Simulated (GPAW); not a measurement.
**A workflow on CH4N2 (SMILES [H]/N=C/N)**

Aim: a structure relaxation (OLYP-D3(0)/dzp), then vibrational wavenumbers (OLYP-D3(0)/dzp) of CH4N2. The job is set up through an ASE script.

Program for the calculation: GPAW 26.7.0.

2 further runs of the same task are left out: 2 set aside as unsound or not needed.

### Step 1. The molecule

CH4N2 has 7 atoms, charge 0, and is taken as a singlet. SMILES: `[H]/N=C/N`. The coordinates come from a GFN2-xTB relaxation. This is one conformer, not always the lowest. The run starts from this shape.

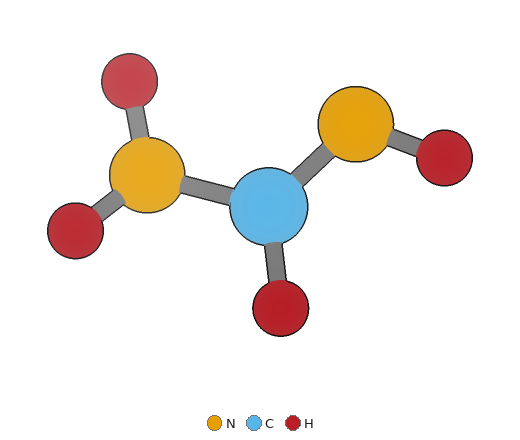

Viewed from a chosen angle; nitrogen amber, carbon blue, hydrogen red.

### Step 2. A structure relaxation at OLYP-D3(0)/dzp (scalar-relativistic datasets) (run 1)

File mol.sdf:

```

     RDKit          3D

  7  6  0  0  0  0  0  0  0  0999 V2000
   -0.9121   -0.7976   -0.5728 N   0  0  0  0  0  0  0  0  0  0  0  0
   -0.2432    0.2015   -0.1878 C   0  0  0  0  0  0  0  0  0  0  0  0
    0.9329    0.0348    0.4662 N   0  0  0  0  0  0  0  0  0  0  0  0
   -1.7417   -0.5748   -1.1107 H   0  0  0  0  0  0  0  0  0  0  0  0
   -0.4902    1.2591   -0.3659 H   0  0  0  0  0  0  0  0  0  0  0  0
    1.3086    0.7841    1.0192 H   0  0  0  0  0  0  0  0  0  0  0  0
    1.1456   -0.9072    0.7518 H   0  0  0  0  0  0  0  0  0  0  0  0
  2  1  2  0
  3  2  1  0
  4  1  1  0
  5  2  1  0
  6  3  1  0
  7  3  1  0
M  END
$$$$
```

File mol_relax.py:

```python
from ase.calculators.mixing import SumCalculator
from ase.io import read, write
from ase.optimize import FIRE
from dftd3.ase import DFTD3
from gpaw import GPAW, setup_paths
from gpaw.atom.configurations import parameters
from gpaw.atom.generator import Generator

# Structure
mol = read("mol.sdf")
mol.center(vacuum=3.0)

# No datasets are shipped for this functional: make them
for symbol in ["C", "H", "N"]:
    Generator(symbol, xcname="GGA_X_OPTX+GGA_C_LYP", scalarrel=True, nofiles=True, txt=None).run(**parameters[symbol])
setup_paths.insert(0, ".")

# DFT calculator
calc = GPAW(mode="lcao",
            basis="dzp",
            h=0.18,
            xc="GGA_X_OPTX+GGA_C_LYP",
            occupations={"name": "fermi-dirac", "width": 0.01},
            maxiter=100,
            poissonsolver={"name": "MomentCorrectionPoissonSolver", "poissonsolver": "fast", "moment_corrections": 9},
            txt="-")
mol.calc = SumCalculator([DFTD3(method="OLYP", damping="d3zero"), calc])

opt = FIRE(mol, trajectory="mol.traj")
converged = opt.run(fmax=0.05, steps=100)
print("Converged:", converged)
print(f"Final energy: {mol.get_potential_energy():.5f} eV")
print(f"r(H4-C1) = {mol.get_distance(4, 1):.4f} Ang")
print(f"r(N2-C1): {mol.get_distance(2, 1):.4f} Ang")
write("relaxed.xyz", mol)
```

Run with:

```
$ python mol_relax.py > mol_relax.log
```

Log:

```text
__  _  _
 | _ |_)|_||  |
 |__||  | ||/\| - 26.7.0

units:  Angstrom and eV
cores:  1
OpenMP: False

Versions:
  Python: 3.12.14
  ASE:    3.29.0
  Numpy:  2.5.5
  Scipy:  1.18.1
  Libxc:  7.0.0

        _gpaw.cpython-312-aarch64-linux-gnu.so

Input parameters:
  mode=LCAO(),
  basis={'default': 'dzp'},
  h=0.18,
  maxiter=100,
  occupations=Occupations(name='fermi-dirac', width=0.01),
  poissonsolver=PoissonSolver(name='MomentCorrectionPoissonSolver', poissonsolver='fast', moment_corrections=9),
  xc=XC(name='GGA_X_OPTX+GGA_C_LYP')
      .---------------------.
     /|                     |
    / |                     |
   /  |                     |
  /   |                     |
 *    |                     |
 |    |            H        |
 |    |       H  H          |
 |    |       C             |
 |    |   H N               |
 |    .---------------------.
 |   /                     /
 |  /                     /
 | /                     /
 |/                     /
 *---------------------*

Atoms  # Å, Bohr magnetons
|   | symbol |        x |        y |        z |    initial magnetic moments |
|---|--------|----------|----------|----------|-----------------------------|
| 0 |      N | 3.829600 | 3.109600 | 3.537900 | ( 0.0000,  0.0000,  0.0000) |
| 1 |      C | 4.498500 | 4.108700 | 3.922900 | ( 0.0000,  0.0000,  0.0000) |
| 2 |      N | 5.674600 | 3.942000 | 4.576900 | ( 0.0000,  0.0000,  0.0000) |
| 3 |      H | 3.000000 | 3.332400 | 3.000000 | ( 0.0000,  0.0000,  0.0000) |
| 4 |      H | 4.251500 | 5.166300 | 3.744800 | ( 0.0000,  0.0000,  0.0000) |
| 5 |      H | 6.050300 | 4.691300 | 5.129900 | ( 0.0000,  0.0000,  0.0000) |
| 6 |      H | 5.887300 | 3.000000 | 4.862500 | ( 0.0000,  0.0000,  0.0000) |

Unit cell  # Å
| periodic |        x |        y |        z |  lengths |    angles |
|----------|----------|----------|----------|----------|-----------|
|       no | 9.050300 | 0.000000 | 0.000000 | 9.050300 | 90.000000 |
|       no | 0.000000 | 8.166300 | 0.000000 | 8.166300 | 90.000000 |
|       no | 0.000000 | 0.000000 | 8.129900 | 8.129900 | 90.000000 |

Number of symmetries: 1
Symmetry operations  # r_c * U_cc + t_c -> r_c
|   | kind |            matrix            |
|---|------|------------------------------|
| 0 |  E   |  1, 0, 0,  0, 1, 0,  0, 0, 1 |

BZ-sampling:
  Number of BZ points: 1
  Number of IBZ points: 1

  Monkhorst-Pack size: [1, 1, 1]
  Monkhorst-Pack shift: [0, 0, 0]

K-points  # in reciprocal-cell coordinates
|   |                                coordinates |     weight |
|---|--------------------------------------------|------------|
| 0 | (  0.00000000,   0.00000000,   0.00000000) | 1.00000000 |

basis functions: 59
Spin-components: 1 (collinear spins)
Bands:           15
Projectors:      27
Spin-degeneracy: 2
Datatype:        <class 'float'>

  Storage: CPU
  Wave functions: 7_080 bytes (7_080 per core)

Parallelization:
  kpt:    1
  domain: 1
  band:   1

Density:
  Valence electrons: 18.0
  Components: 1
  Grid points: [52 44 44]
  Charge: 0.0  # |e|

Potential:
  Grid points: [52 44 44]

species:
  N:
    name:    Nitrogen
    Z:       7.0
    valence: 5
    core:    2
    charge:  0.0  # [|e|]
    file:    N.GGA_X_OPTX+GGA_C_LYP
    compensation charges:
      type: gauss
      rc: 0.18  # [Å]
      lmax: 2
    cutoffs:
      filter: 1.11  # [Å]
      core: 0.96  # [Å]
    projectors
    | kind |    occ | energy [eV] | rcut [Å] |
    |------|--------|-------------|----------|
    |   2s |  2.000 |     -18.711 |    0.603 |
    |   2p |  3.000 |      -6.990 |    0.529 |
    |    s |        |       8.501 |    0.603 |
    |    p |        |      20.221 |    0.529 |
    |    d |        |       0.000 |    0.577 |

    LCAO basis set for N:
      Name: dzp
      File: N.dzp.basis.gz
      Number of radial functions: 5
      Number of spherical harmonics: 13
        l=0, rc=4.8594 Bohr: 2s-sz confined orbital
        l=1, rc=6.0625 Bohr: 2p-sz confined orbital
        l=0, rc=2.6094 Bohr: 2s-dz split-valence wave
        l=1, rc=3.2656 Bohr: 2p-dz split-valence wave
        l=2, rc=6.0625 Bohr: d-type Gaussian polarization
      Number of RI-basis functions 0

  C:
    name:    Carbon
    Z:       6.0
    valence: 4
    core:    2
    charge:  0.0  # [|e|]
    file:    C.GGA_X_OPTX+GGA_C_LYP
    compensation charges:
      type: gauss
      rc: 0.20  # [Å]
      lmax: 2
    cutoffs:
      filter: 1.14  # [Å]
      core: 1.14  # [Å]
    projectors
    | kind |    occ | energy [eV] | rcut [Å] |
    |------|--------|-------------|----------|
    |   2s |  2.000 |     -13.806 |    0.635 |
    |   2p |  2.000 |      -5.153 |    0.635 |
    |    s |        |      13.405 |    0.635 |
    |    p |        |      22.059 |    0.635 |
    |    d |        |       0.000 |    0.635 |

    LCAO basis set for C:
      Name: dzp
      File: C.dzp.basis.gz
      Number of radial functions: 5
      Number of spherical harmonics: 13
        l=0, rc=5.5469 Bohr: 2s-sz confined orbital
        l=1, rc=6.6719 Bohr: 2p-sz confined orbital
        l=0, rc=3.0312 Bohr: 2s-dz split-valence wave
        l=1, rc=3.7500 Bohr: 2p-dz split-valence wave
        l=2, rc=6.6719 Bohr: d-type Gaussian polarization
      Number of RI-basis functions 0

[... 31 lines left out ...]
Reference energy: -4045.730654  # eV
[... 13 lines left out ...]
  Fourier metric: weight=20.0, sigma=0.015
[... 65 lines left out ...]
|   |                                coordinates |     weight |
[... 129 lines left out ...]
Reference energy: -4045.730654  # eV
[... 13 lines left out ...]
  Fourier metric: weight=20.0, sigma=0.015
[... 18 lines left out ...]
convergence criteria:
- Maximum [total energy] change in last 3 cyles: 0.0005 eV / valence electron
[... 14 lines left out ...]
Converged in 9 steps
[... 12 lines left out ...]
  Free energy:     -37.066000
[... 2 lines left out ...]
dipole moment: (0.188617, 0.372723, 0.225370)  # |e|*Ang
[... 68 lines left out ...]
convergence criteria:
- Maximum [total energy] change in last 3 cyles: 0.0005 eV / valence electron
[... 16 lines left out ...]
Converged in 8 steps
[... 12 lines left out ...]
  Free energy:     -37.120383
[... 2 lines left out ...]
dipole moment: (0.198949, 0.392441, 0.234361)  # |e|*Ang
[... 67 lines left out ...]
convergence criteria:
- Maximum [total energy] change in last 3 cyles: 0.0005 eV / valence electron
[... 16 lines left out ...]
Converged in 8 steps
[... 12 lines left out ...]
  Free energy:     -37.139322
[... 2 lines left out ...]
dipole moment: (0.192202, 0.402474, 0.236211)  # |e|*Ang
[... 67 lines left out ...]
convergence criteria:
- Maximum [total energy] change in last 3 cyles: 0.0005 eV / valence electron
[... 14 lines left out ...]
Converged in 6 steps
[... 12 lines left out ...]
  Free energy:     -37.144705
[... 2 lines left out ...]
dipole moment: (0.188984, 0.399253, 0.235003)  # |e|*Ang
[... 98 lines left out ...]
convergence criteria:
- Maximum [total energy] change in last 3 cyles: 0.0005 eV / valence electron
[... 10 lines left out ...]
Converged in 2 steps
[... 12 lines left out ...]
  Free energy:     -37.180084
[... 2 lines left out ...]
dipole moment: (0.133211, 0.392816, 0.264572)  # |e|*Ang
[... 67 lines left out ...]
convergence criteria:
- Maximum [total energy] change in last 3 cyles: 0.0005 eV / valence electron
[... 12 lines left out ...]
Converged in 4 steps
[... 12 lines left out ...]
  Free energy:     -37.180224
[... 2 lines left out ...]
dipole moment: (0.132898, 0.392224, 0.264328)  # |e|*Ang
[... 67 lines left out ...]
convergence criteria:
- Maximum [total energy] change in last 3 cyles: 0.0005 eV / valence electron
[... 12 lines left out ...]
Converged in 4 steps
[... 12 lines left out ...]
  Free energy:     -37.180379
[... 2 lines left out ...]
dipole moment: (0.132688, 0.391928, 0.264165)  # |e|*Ang
[... 67 lines left out ...]
convergence criteria:
- Maximum [total energy] change in last 3 cyles: 0.0005 eV / valence electron
[... 12 lines left out ...]
Converged in 4 steps
[... 12 lines left out ...]
  Free energy:     -37.180553
[... 2 lines left out ...]
dipole moment: (0.132809, 0.391835, 0.264166)  # |e|*Ang
[... 67 lines left out ...]
convergence criteria:
- Maximum [total energy] change in last 3 cyles: 0.0005 eV / valence electron
[... 12 lines left out ...]
Converged in 4 steps
[... 12 lines left out ...]
  Free energy:     -37.180763
[... 2 lines left out ...]
dipole moment: (0.133293, 0.392003, 0.264367)  # |e|*Ang
[... 47 lines left out ...]
Atoms  # Å, Bohr magnetons
|   | symbol |        x |        y |        z |    initial magnetic moments |
|---|--------|----------|----------|----------|-----------------------------|
| 0 |      N | 3.819111 | 3.064447 | 3.529296 | ( 0.0000,  0.0000,  0.0000) |
| 1 |      C | 4.511638 | 4.088422 | 3.905518 | ( 0.0000,  0.0000,  0.0000) |
| 2 |      N | 5.755014 | 3.952140 | 4.517239 | ( 0.0000,  0.0000,  0.0000) |
| 3 |      H | 2.986871 | 3.408014 | 3.015545 | ( 0.0000,  0.0000,  0.0000) |
| 4 |      H | 4.228660 | 5.158059 | 3.734321 | ( 0.0000,  0.0000,  0.0000) |
| 5 |      H | 6.018094 | 4.703846 | 5.161849 | ( 0.0000,  0.0000,  0.0000) |
| 6 |      H | 5.916069 | 3.014900 | 4.909364 | ( 0.0000,  0.0000,  0.0000) |

Unit cell  # Å
| periodic |        x |        y |        z |  lengths |    angles |
|----------|----------|----------|----------|----------|-----------|
|       no | 9.050300 | 0.000000 | 0.000000 | 9.050300 | 90.000000 |
|       no | 0.000000 | 8.166300 | 0.000000 | 8.166300 | 90.000000 |
|       no | 0.000000 | 0.000000 | 8.129900 | 8.129900 | 90.000000 |

Initialization done in: 0.474 s

convergence criteria:
- Maximum [total energy] change in last 3 cyles: 0.0005 eV / valence electron
- Maximum integral of absolute [dens]ity change: 0.0001 electrons / valence electron
- Maximum integral of absolute [eigenst]ate change: 4e-08 eV^2 / valence electron
maximum number of iterations: 100

SCF iterations
|iter     |     time |      energy | eigst |  dens |
|---------|----------|-------------|-------|-------|
|iter:   1| 00:01:17 |  -37.180994c|      c|       |
|iter:   2| 00:01:18 |  -37.180992c|      c| -3.60 |
|iter:   3| 00:01:18 |  -37.180986c|      c| -3.65 |
|iter:   4| 00:01:18 |  -37.180986c|      c| -4.13c|

Converged in 4 steps
SCF loop duration: 1.072 s (0.268 s/step)
Energy contributions relative to reference atoms: (reference = -4045.730654)

Energy contributions:
  Kinetic:          31.268851
  Coulomb:         -34.792867
  Zero:              0.614896
  External:          0.000000
  Xc:              -34.271866
  Entropy:          -0.000000
  Spinorbit:         0.000000
  ----------------------------
  Free energy:     -37.180986
  Extrapolated:    -37.180986

dipole moment: (0.134076, 0.392399, 0.264738)  # |e|*Ang

Fermi level: -4.893
Eigenvalues  # (at kpt = [0.000, 0.000, 0.000])
| band index |      eig [eV] | occ [0-2] |
|------------|---------------|-----------|
|          0 |       -23.228 |     2.000 |
|          1 |       -20.847 |     2.000 |
|          2 |       -14.686 |     2.000 |
[... 11 lines of this table left out ...]
|         14 |         7.450 |     0.000 |

Gap: 5.471 eV
Transition (v -> c):
  (s=0, k=0, n=8, [0.00, 0.00, 0.00]) -> (s=0, k=0, n=9, [0.00, 0.00, 0.00])
No difference between direct/indirect transitions
vacuum-level: 0.000  # V

Forces  # eV/Ang
|        x |        y |        z |
|----------|----------|----------|
|  0.01472 |  0.02065 | -0.04827 |  # N    0
|  0.04327 |  0.00839 |  0.02540 |  # C    1
| -0.05197 |  0.01333 |  0.00873 |  # N    2
|  0.01311 | -0.02827 |  0.04956 |  # H    3
|  0.06206 | -0.01144 |  0.00727 |  # H    4
| -0.02811 |  0.00018 | -0.01442 |  # H    5
|  0.01405 |  0.04331 | -0.02844 |  # H    6

Force computation time: 0.150  # s
FIRE:   32 hh:mm:ss      -37.383924        0.056021
      .---------------------.
     /|                     |
    / |                     |
   /  |                     |
  /   |                     |
 *    |                     |
 |    |            H        |
 |    |       H  H          |
 |    |       C             |
 |    |   H N               |
 |    .---------------------.
 |   /                     /
 |  /                     /
 | /                     /
 |/                     /
 *---------------------*

Atoms  # Å, Bohr magnetons
|   | symbol |        x |        y |        z |    initial magnetic moments |
|---|--------|----------|----------|----------|-----------------------------|
| 0 |      N | 3.819541 | 3.064147 | 3.528581 | ( 0.0000,  0.0000,  0.0000) |
| 1 |      C | 4.511910 | 4.088776 | 3.905442 | ( 0.0000,  0.0000,  0.0000) |
| 2 |      N | 5.754498 | 3.952304 | 4.517899 | ( 0.0000,  0.0000,  0.0000) |
| 3 |      H | 2.986766 | 3.407576 | 3.016307 | ( 0.0000,  0.0000,  0.0000) |
| 4 |      H | 4.229722 | 5.158433 | 3.734466 | ( 0.0000,  0.0000,  0.0000) |
| 5 |      H | 6.017764 | 4.704540 | 5.161781 | ( 0.0000,  0.0000,  0.0000) |
| 6 |      H | 5.916328 | 3.014837 | 4.908786 | ( 0.0000,  0.0000,  0.0000) |

Unit cell  # Å
| periodic |        x |        y |        z |  lengths |    angles |
|----------|----------|----------|----------|----------|-----------|
|       no | 9.050300 | 0.000000 | 0.000000 | 9.050300 | 90.000000 |
|       no | 0.000000 | 8.166300 | 0.000000 | 8.166300 | 90.000000 |
|       no | 0.000000 | 0.000000 | 8.129900 | 8.129900 | 90.000000 |

Initialization done in: 0.472 s

convergence criteria:
- Maximum [total energy] change in last 3 cyles: 0.0005 eV / valence electron
- Maximum integral of absolute [dens]ity change: 0.0001 electrons / valence electron
- Maximum integral of absolute [eigenst]ate change: 4e-08 eV^2 / valence electron
maximum number of iterations: 100

SCF iterations
|iter     |     time |      energy | eigst |  dens |
|---------|----------|-------------|-------|-------|
|iter:   1| 00:01:19 |  -37.181186c|      c|       |
|iter:   2| 00:01:19 |  -37.181184c|      c| -3.55 |
|iter:   3| 00:01:20 |  -37.181177c|      c| -3.59 |
|iter:   4| 00:01:20 |  -37.181177c|      c| -4.11c|

Converged in 4 steps
SCF loop duration: 1.072 s (0.268 s/step)
Energy contributions relative to reference atoms: (reference = -4045.730654)

Energy contributions:
  Kinetic:          31.259114
  Coulomb:         -34.783342
  Zero:              0.614950
  External:          0.000000
  Xc:              -34.271899
  Entropy:          -0.000000
  Spinorbit:         0.000000
  ----------------------------
  Free energy:     -37.181177
  Extrapolated:    -37.181177

dipole moment: (0.134963, 0.392907, 0.265184)  # |e|*Ang

Fermi level: -4.893
Eigenvalues  # (at kpt = [0.000, 0.000, 0.000])
| band index |      eig [eV] | occ [0-2] |
|------------|---------------|-----------|
|          0 |       -23.228 |     2.000 |
|          1 |       -20.842 |     2.000 |
|          2 |       -14.689 |     2.000 |
[... 11 lines of this table left out ...]
|         14 |         7.453 |     0.000 |

Gap: 5.466 eV
Transition (v -> c):
  (s=0, k=0, n=8, [0.00, 0.00, 0.00]) -> (s=0, k=0, n=9, [0.00, 0.00, 0.00])
No difference between direct/indirect transitions
vacuum-level: 0.000  # V

Forces  # eV/Ang
|        x |        y |        z |
|----------|----------|----------|
|  0.03948 |  0.04843 | -0.02474 |  # N    0
|  0.02241 | -0.02934 |  0.01486 |  # C    1
| -0.04174 |  0.01868 |  0.00480 |  # N    2
|  0.00409 | -0.02232 |  0.03774 |  # H    3
|  0.05352 | -0.00739 |  0.00519 |  # H    4
| -0.02546 | -0.00481 | -0.01355 |  # H    5
|  0.01497 |  0.04198 | -0.02277 |  # H    6

Force computation time: 0.151  # s
FIRE:   33 hh:mm:ss      -37.384137        0.048790
Converged: True
Final energy: -37.38414 eV
r(H4-C1) = 1.1194 Ang
r(N2-C1): 1.3920 Ang
```

Run time: 81 s. Hardware: 1 thread of Arm Neoverse V2, shared host; peak memory 0.45 GiB.

Step by step:

```csv
step,energy from the first frame kept (eV),largest force (eV/Å)
0,0.0000,2.2448
2,-0.0793,1.2683
4,-0.0901,0.3459
6,-0.0919,0.4003
8,-0.0932,0.2981
10,-0.0946,0.3026
12,-0.0960,0.2907
14,-0.0983,0.2680
16,-0.1017,0.2164
18,-0.1053,0.1820
20,-0.1100,0.1409
22,-0.1143,0.1398
24,-0.1167,0.1262
26,-0.1177,0.1115
28,-0.1180,0.0816
30,-0.1183,0.0767
32,-0.1187,0.0560
33,-0.1190,0.0488
```

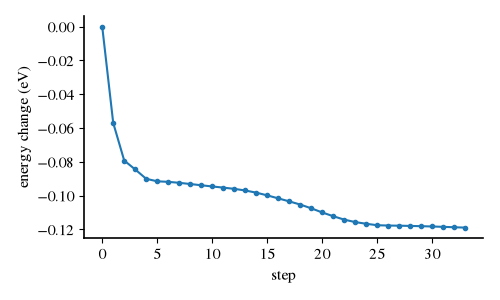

Energy along the run.

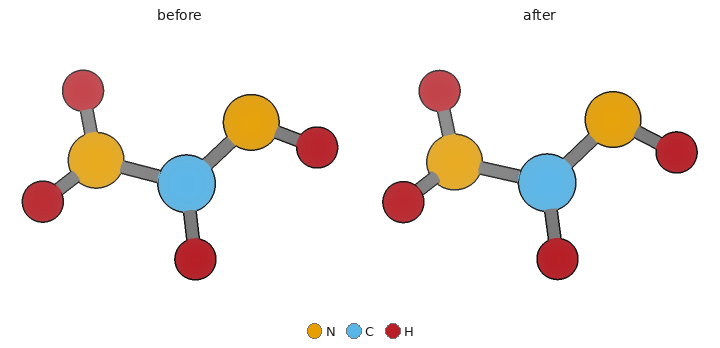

Before and after, at one scale.

After the run. Bond lengths: N1–C2 1.293 Å, C2–N3 1.392 Å, N1–H4 1.036 Å, C2–H5 1.119 Å, N3–H6 1.025 Å, N3–H7 1.029 Å. Angles: N1–C2–N3 121.9°, N1–C2–H5 125.3°, N3–C2–H5 112.7°, C2–N1–H4 108.2°, C2–N3–H6 115.7°, C2–N3–H7 113.4°, H6–N3–H7 113.0°.

(Part 1 of 2 ends here.)
